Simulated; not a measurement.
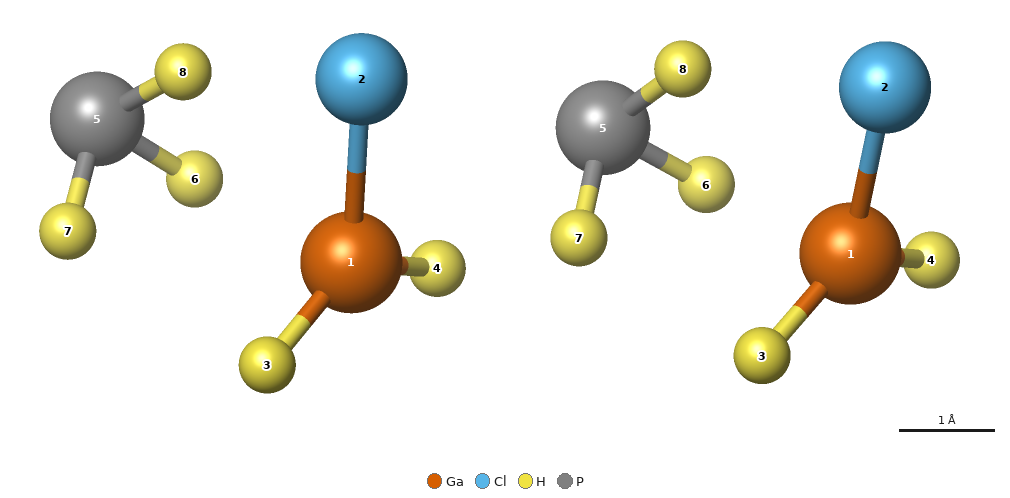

Two geometries of GaPH₅Cl, drawn at one scale. One is the start of a relaxation, the other its converged end. The picture is a ball-and-stick view, seen from a free direction.

Theory: RKS PBE0-D4/def2-SVP. (no spin polarisation; force threshold 0.03 eV/Å; at most 50 steps)

Question: Which of the two is the end point?

Answer: The right one is the relaxed one. The run was meant to prepare an end point of a later path (reaction) calculation, from a guessed geometry; whether the relaxed structure still is that end point isn't judged here. The energy falls by 1.13 kcal/mol in 5 geometry steps. Largest force component: 0.63 eV/Å at the start, 0.023 eV/Å at the end. Cl2 moves most after the best rigid fit: 0.25 Å. Largest moves by element: Cl 0.25 Å, H 0.15 Å, Ga 0.11 Å, P 0.10 Å. Near-neighbour distances that change, for instance: Ga1–P5 3.485 → 3.369 Å, Ga1–Cl2 2.219 → 2.170 Å.

Limits of the set-up: the start holds two separate molecules, 2.6 Å apart at their closest, whose relative position is a soft coordinate.

The PBE0-D4/def2-SVP relaxation behind this (8 atoms in its input) took 17 s of wall time on 2 threads of Intel Xeon Platinum 8259CL (Skylake/Cascade Lake), with a peak memory of 0.23 GiB. The host was shared, so the time is rough. The program was a development build.
